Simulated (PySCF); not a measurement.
```xyz
15

C    -0.5368    1.4515    0.2916
C    -0.3638    0.0640   -0.2457
C    -1.6429   -0.6467   -0.5909
S    -2.4512   -1.2233    0.9494
N     0.7151   -0.5598   -0.4038
Ge    2.4653   -0.2493   -0.1220
H    -0.8736    2.1082   -0.5099
H    -1.2960    1.4560    1.0718
H     0.4034    1.8268    0.6894
H    -2.3675    0.0202   -1.0556
H    -1.4556   -1.5126   -1.2239
H    -1.4525   -2.0113    1.3391
H     3.0841   -0.4304   -1.4645
H     2.8716   -1.3567    0.7895
H     2.8959    1.0713    0.4634
```

Geometry: GFN2-xTB.

All numbers below come from PySCF, CAM-B3LYP/def2-SVPD, SCF density, gas phase.

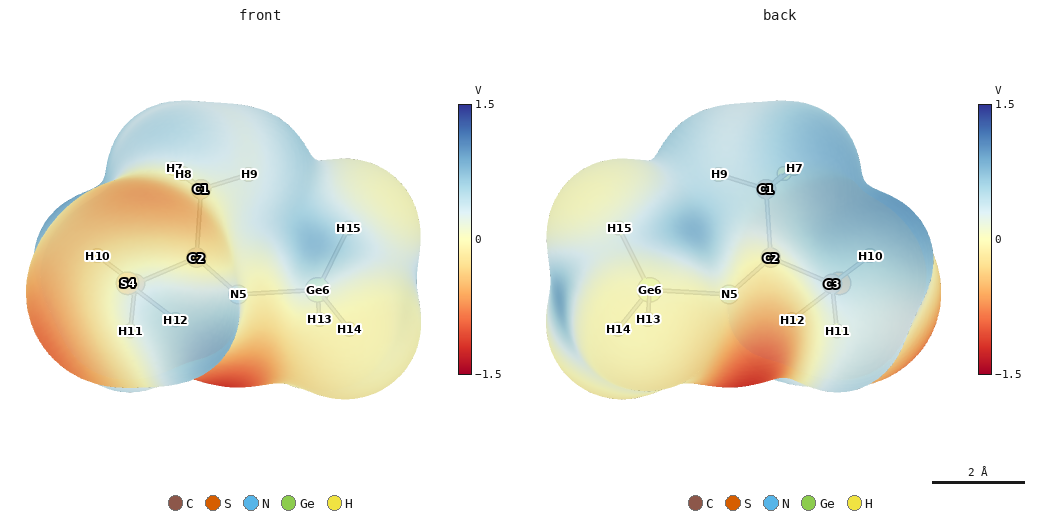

C3H9GeNS. The electrostatic potential painted on the density surface at 0.001 e/bohr³, seen from the front and from behind; the colour scale runs from red (negative) to blue (positive).

**Where is the surface potential most negative and most positive?**

The most negative region (about −1.1 V) lies over N5, the most positive (about +0.9 V) over Ge6, H7 and H10. N5 is a likely acceptor of a hydrogen bond.

**How polar is the molecule by this calculation?**

Its dipole moment is 1.54 D.

The TDDFT CAM-B3LYP/def2-SVPD run behind this (15 atoms in its input) needed 1.7 min (wall time) on one thread of Arm Neoverse N1, with a peak memory of 1.1 GiB. The host was shared with other jobs, which can slow a run.
